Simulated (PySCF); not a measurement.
**CoO₂Br: single-point calculation**

The run: single-point calculation of CoO₂Br. Method and program: RKS-based PBE0, Co def2-TZVP, O def2-TZVP, Br def2-TZVP; non-relativistic Hamiltonian; density fitting (PySCF 2.14.0).

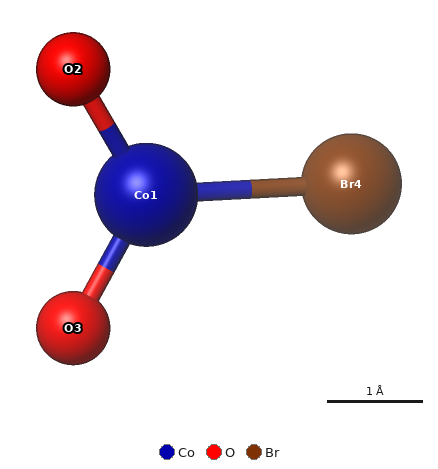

Figure 1. The input geometry (ball-and-stick view, seen at a tilt; atoms are numbered from 1 in the order of the input). Sticks mark near contacts.

## Input file
```python
from pyscf import gto, scf, dft
mol = gto.M(atom='''
Co     0.000000     0.000000     0.000000
O     -0.800000     1.385600     0.000000
O     -0.800000    -1.385600     0.000000
Br     2.250000     0.000000     0.000000''',
    basis={'Co': 'def2-TZVP', 'O': 'def2-TZVP', 'Br': 'def2-TZVP'},
    charge=0, spin=0)
mf = dft.RKS(mol, xc='PBE0')
mf.grids.atom_grid = (50, 194)
aux = {'Co': 'def2-universal-JKFIT', 'O': 'def2-universal-JKFIT', 'Br': 'def2-universal-JKFIT'}
mf = mf.density_fit(auxbasis=aux)
mf.conv_tol = 1e-08
mf.diis_space = 10
mf.max_cycle = 60
mf.init_guess = 'minao'
mf.verbose = 4
mf.kernel()
```

The script is an equivalent of the set-up of the self-consistent field. The run itself was carried out by a driver, which started from the orbitals of the step before it where there was one and computed the further properties.

Launch command:
```bash
OMP_NUM_THREADS=4 python axn.py task.json out
```

## Output
```
init E= -4104.72274079151
  HOMO = 0.163724097917465  LUMO = 0.174644494112388  gap/eV = 0.29716
cycle= 1 E= -4089.39395322524  delta_E= 15.3  |g|= 8.13  |ddm|= 14.9
  HOMO = -1.22986423039261  LUMO = -1.02716086603316  gap/eV = 5.51584
cycle= 2 E= -4013.05927395092  delta_E= 76.3  |g|= 24.2  |ddm|= 20.6
  HOMO = -0.61463009348795  LUMO = -0.613135335156975  gap/eV = 0.04067
cycle= 3 E= -4073.23966565472  delta_E= -60.2  |g|= 16.3  |ddm|= 9.91
  HOMO = -0.549181661121319  LUMO = -0.544748734410618  gap/eV = 0.12063
cycle= 4 E= -4085.39785466131  delta_E= -12.2  |g|= 13.1  |ddm|= 3.88
  HOMO = -0.655472895475874  LUMO = -0.55236451261046  gap/eV = 2.80572
cycle= 5 E= -4089.80137424366  delta_E= -4.4  |g|= 10.2  |ddm|= 5.61
  HOMO = -0.291719830497917  LUMO = -0.283260496339195  gap/eV = 0.23019
cycle= 6 E= -4089.3926891781  delta_E= 0.409  |g|= 10.1  |ddm|= 6.24
  HOMO = -0.450605900358189  LUMO = -0.449143207058959  gap/eV = 0.03980
cycle= 7 E= -4097.82679624621  delta_E= -8.43  |g|= 7.76  |ddm|= 6.02
  HOMO = -0.372588232779795  LUMO = -0.337821664925987  gap/eV = 0.94605
cycle= 8 E= -4101.80795075071  delta_E= -3.98  |g|= 5.82  |ddm|=    3
  HOMO = -0.399330837401167  LUMO = -0.379310805208506  gap/eV = 0.54477
cycle= 9 E= -4099.78419105089  delta_E= 2.02  |g|= 5.85  |ddm|= 2.92
  HOMO = -0.390380222824498  LUMO = -0.3369094088543  gap/eV = 1.45501
cycle= 10 E= -4104.8572468774  delta_E= -5.07  |g|= 3.78  |ddm|= 2.69
  HOMO = -0.335180613914905  LUMO = -0.256828665012213  gap/eV = 2.13207
cycle= 11 E= -4104.69076743066  delta_E= 0.166  |g|= 3.97  |ddm|= 0.46
  HOMO = 0.0429965129477601  LUMO = 0.0650202609956097  gap/eV = 0.59930
cycle= 12 E= -4095.68239654643  delta_E= 9.01  |g|= 7.81  |ddm|= 7.43
  HOMO = -0.358181856590358  LUMO = -0.279314285713297  gap/eV = 2.14610
cycle= 13 E= -4105.77334700146  delta_E= -10.1  |g|= 2.77  |ddm|= 7.39
  HOMO = -0.313455032832288  LUMO = -0.309857140912954  gap/eV = 0.09790
cycle= 14 E= -4106.05337856432  delta_E= -0.28  |g|= 2.11  |ddm|= 1.11
  HOMO = -0.312903278793622  LUMO = -0.310427046818828  gap/eV = 0.06738
cycle= 15 E= -4104.04897859508  delta_E=    2  |g|= 3.62  |ddm|= 1.78
  HOMO = -0.31635903605185  LUMO = -0.308976955722321  gap/eV = 0.20088
cycle= 16 E= -4104.23070369506  delta_E= -0.182  |g|= 3.49  |ddm|= 0.108
  HOMO = -0.317079711029145  LUMO = -0.308602608011116  gap/eV = 0.23067
cycle= 17 E= -4106.2937865818  delta_E= -2.06  |g|= 1.68  |ddm|=  1.8
  HOMO = -0.294574372789902  LUMO = -0.240385223068086  gap/eV = 1.47456
cycle= 18 E= -4106.57580709186  delta_E= -0.282  |g|= 0.495  |ddm|= 0.388
  HOMO = -0.330727505957838  LUMO = -0.222096125825952  gap/eV = 2.95601
cycle= 19 E= -4106.62204218621  delta_E= -0.0462  |g|= 0.309  |ddm|= 0.433
  HOMO = -0.329313196111238  LUMO = -0.222914671935221  gap/eV = 2.89525
cycle= 20 E= -4106.60924604683  delta_E= 0.0128  |g|= 0.395  |ddm|= 0.259
  HOMO = -0.324405490261856  LUMO = -0.222277495638068  gap/eV = 2.77904
cycle= 21 E= -4106.63729018096  delta_E= -0.028  |g|= 0.0408  |ddm|= 0.174
  HOMO = -0.320782257949577  LUMO = -0.224650365408516  gap/eV = 2.61588
cycle= 22 E= -4106.63772668785  delta_E= -0.000437  |g|= 0.0371  |ddm|= 0.0467
  HOMO = -0.321630756507116  LUMO = -0.22513890467046  gap/eV = 2.62568
cycle= 23 E= -4106.63790126492  delta_E= -0.000175  |g|= 0.00402  |ddm|= 0.0131
  HOMO = -0.321701166026897  LUMO = -0.224843245707427  gap/eV = 2.63564
cycle= 24 E= -4106.63791420964  delta_E= -1.29e-05  |g|= 0.00538  |ddm|= 0.0109
  HOMO = -0.321871895009366  LUMO = -0.224848894450434  gap/eV = 2.64013
cycle= 25 E= -4106.63791961147  delta_E= -5.4e-06  |g|= 0.000672  |ddm|= 0.00431
  HOMO = -0.32190249955208  LUMO = -0.224811598078356  gap/eV = 2.64198
cycle= 26 E= -4106.63792011248  delta_E= -5.01e-07  |g|= 0.000234  |ddm|= 0.00243
  HOMO = -0.321916834600251  LUMO = -0.224773806586006  gap/eV = 2.64340
cycle= 27 E= -4106.63792017038  delta_E= -5.79e-08  |g|= 0.000109  |ddm|= 0.000779
  HOMO = -0.321926110297634  LUMO = -0.22477965764919  gap/eV = 2.64349
cycle= 28 E= -4106.63792018227  delta_E= -1.19e-08  |g|= 6.35e-05  |ddm|= 0.000325
  HOMO = -0.321924356306851  LUMO = -0.224775922698188  gap/eV = 2.64354
cycle= 29 E= -4106.63792018727  delta_E= -4.99e-09  |g|= 4.54e-05  |ddm|= 0.000179
  HOMO = -0.321923776129234  LUMO = -0.224776568690673  gap/eV = 2.64351
```

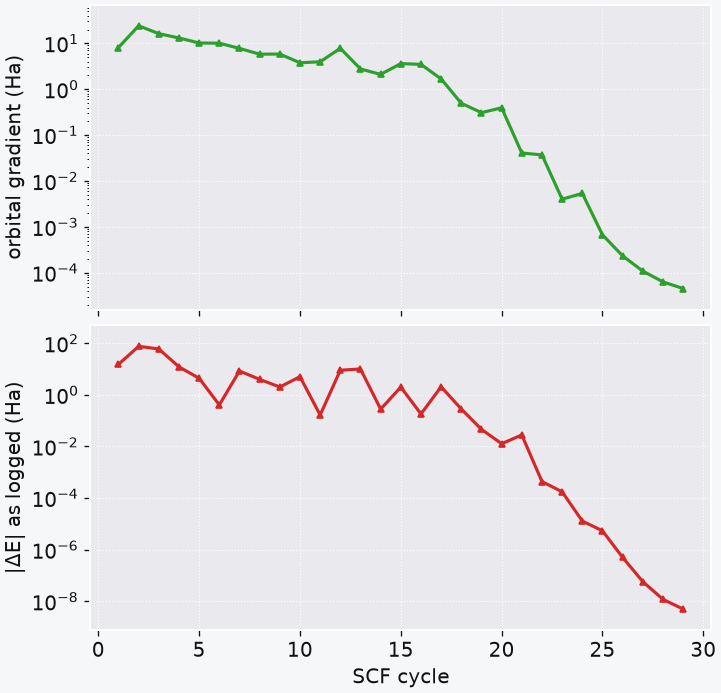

Figure 2. Convergence of the self-consistent field: orbital gradient and size of the energy change against the SCF cycle. The residual comes down, with one marked jump up, by a factor of about 3, at step 2.

```
Extra cycle  E= -4106.63792018165  delta_E= 5.62e-09  |g|= 0.000224  |ddm|= 0.000168
converged SCF energy = -4106.63792018165
```

## Key numbers

```json
{"quantity": "outcome", "value": "converged"}
{"quantity": "SCF energy", "value": "−4106.637920 hartree"}
{"quantity": "hardware", "value": "4 threads of Arm Neoverse V1, 24 GiB of memory available, shared host"}
{"quantity": "wall time", "value": "25 s (CPU time 80 s)"}
{"quantity": "peak memory", "value": "0.64 GiB"}
```

## Notes

The run takes a singlet; with an open-shell metal another spin state may lie lower.
